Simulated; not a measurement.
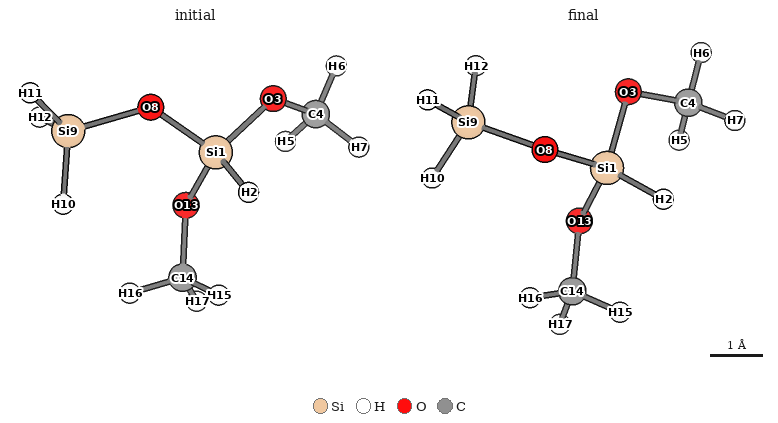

The structure of C₂H₁₀O₃Si₂ before (left) and after (right) a relaxation, at one scale.

The picture is a ball-and-stick view, seen at a tilt.

The run prepares the start of a later molecular dynamics calculation, from a guessed geometry.

Theory: RKS PBE-D4/STO-3G. (no spin polarisation; force threshold 0.02 eV/Å; at most 40 steps)

Summarise the run.

Over 22 geometry steps the energy falls by 16.9 kcal/mol. The largest force component goes from 2.6 to 0.0067 eV/Å. The atom that moves furthest after the best rigid fit is H12 (1.37 Å). Largest moves by element: H 1.37 Å, O 0.93 Å, C 0.40 Å, Si 0.35 Å. Among the contacts that change: Si1–O13 1.679 → 1.739 Å, Si1–O3 1.680 → 1.732 Å, O13–C14 1.420 → 1.469 Å, O8–Si9 1.680 → 1.724 Å. Bond angles that change, for instance: Si1–O3–C4 125.0° → 109.2°, Si1–O13–C14 125.0° → 109.6°, Si1–O8–Si9 125.0° → 115.2°. Among other motions, groups turn about Si1–O8 by about 75°, Si1–O13 by about 35°, Si1–O3 by about 35°.

Limits of the set-up: STO-3G is a minimal basis, so the numbers are rough.

Run time: the PBE-D4/STO-3G relaxation behind this (17 atoms in its input) took 2 min of wall time on one thread of Arm Neoverse V1, with a peak memory of 0.14 GiB. Command: `dft run input.yaml --threads 1 --pin off --max-ram 2048MiB --backend cpu --events-out ev --progress --plain --runs-dir out`. The host was shared, and the program was a development build.
